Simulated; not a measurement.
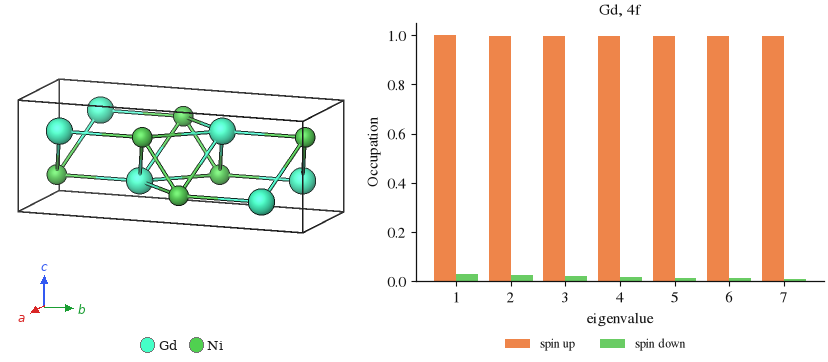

Eigenvalues of the local occupation matrix of the f shell (Löwdin-orthogonalised atomic projectors). The structure is drawn too.

System: GdNi, space group Cmcm, 4 atoms in the cell.

```cif
data_structure
_symmetry_space_group_name_H-M 'Cmcm'
_symmetry_Int_Tables_number 63
_cell_length_a 3.9994
_cell_length_b 10.5685
_cell_length_c 3.9408
_cell_angle_alpha 90.000
_cell_angle_beta 90.000
_cell_angle_gamma 90.000
_cell_volume 166.57
loop_
_atom_site_label
_atom_site_type_symbol
_atom_site_symmetry_multiplicity
_atom_site_Wyckoff_symbol
_atom_site_fract_x
_atom_site_fract_y
_atom_site_fract_z
_atom_site_occupancy
Gd1 Gd 4 c 0.00000 0.14525 0.75000 1
Ni1 Ni 4 c 0.00000 0.43600 0.75000 1
```

Computed with an electronic-structure code: DFT PBEsol, scalar-relativistic, plane waves, PAW, spin-polarised, 6×6×4 k mesh.

> What configuration do these occupations show?

Counting eigenvalues over 0.6 as filled, Gd has 7 filled f states (f⁷), 7 up and 0 down; the eigenvalues sum to 7.1.

The run may have settled in a state above the lowest, so this need not be the ground state. The atoms aren't at rest in this cell (largest force 0.5 eV/Å), so the relaxed material can differ. The k mesh is coarse for this system. Spin-orbit coupling is left out, which matters for Gd. Open shells can settle in several states, and this one need not be the lowest.

Time and hardware: the PBEsol single point behind this (4 atoms in its input) took 5.6 s on 8 threads of Arm Neoverse V2, with a peak memory of 0.69 GiB. Launch command: `dft run input.yaml --threads 8 --pin off --max-ram 14336MiB --backend cpu --events-out ev --progress --plain --runs-dir out`. The host was shared, and the program was a development build.
